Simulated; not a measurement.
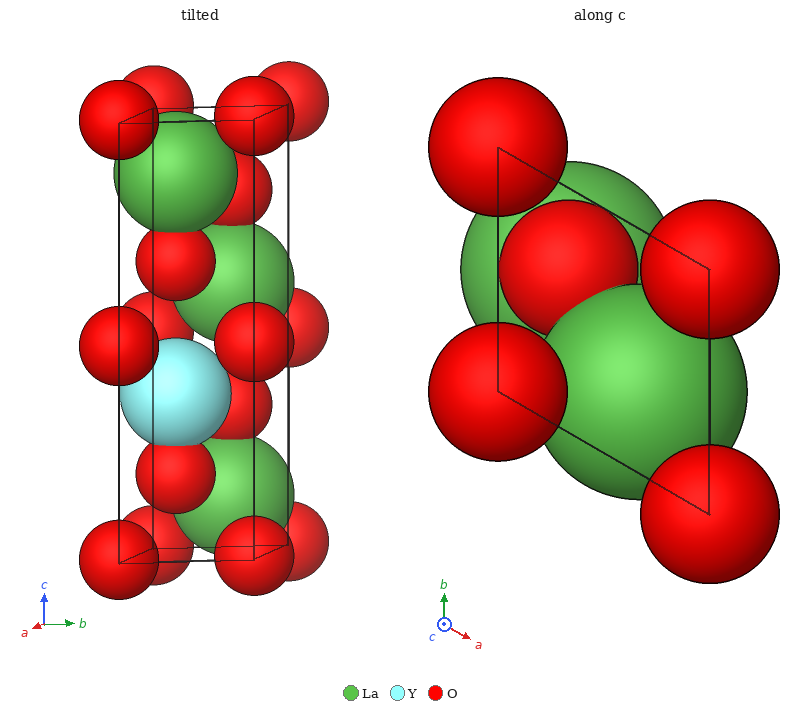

We look at a space-filling model of the crystal slightly off an axis and along the c axis. The wireframe shows the conventional unit cell.

La3YO6, space group P3m1 (No. 156), a = 3.880 Å, b = 3.880 Å, c = 12.227 Å, α = 90.00°, β = 90.00°, γ = 120.00°. The structure was taken from a structure type filled with these elements by a generator (whether the compound takes this form wasn't checked). Earlier steps of the study may have refined or changed the cell and positions. The program was used for an electronic-structure calculation on it.

This one geometry was computed with an electronic-structure code (DFT, plane waves, PAW) at three levels of theory: PBEsol, r2SCAN and PBE.

> Which level gives the highest pressure at this volume, and what does that say about its equilibrium volume?

Highest: PBE (0.0 GPa), which points to the largest equilibrium volume. Lowest, with the smallest volume: PBEsol (-4.9 GPa). Levels within 0.5 GPa of each other can't be told apart.

> How does the band gap change with the level of theory?

PBEsol: a gap of 3.82 eV, indirect; PBE: a gap of 3.89 eV, indirect; r2SCAN: a gap of 4.33 eV, indirect.

> Collect the results in a table.

| level | cutoff (eV) | k-mesh of the run's cell | gap (eV) | pressure (GPa) |
| --- | --- | --- | --- | --- |
| PBEsol | 420 | 6×6×2 | 3.82 | -4.9 |
| r2SCAN | 500 | 6×6×2 | 4.33 | -1.6 |
| PBE | 420 | 6×6×2 | 3.89 | 0.0 |

Gaps are taken on the k-mesh, the band path or extra points of each run.

Wall-clock times with 10 atoms in the input: PBE single point, 2 min; PBEsol single point, 2.8 min; r2SCAN single point, 3.2 min. They ran on one thread of Intel Xeon Platinum 8488C (Sapphire Rapids). Launch command: `dft run input.yaml --threads 1 --pin off --max-ram 2560MiB --backend cpu --events-out ev --progress --plain --runs-dir out`. The times give a sense of scale, and aren't a controlled comparison. The hosts were shared with other jobs. The program was a development build.
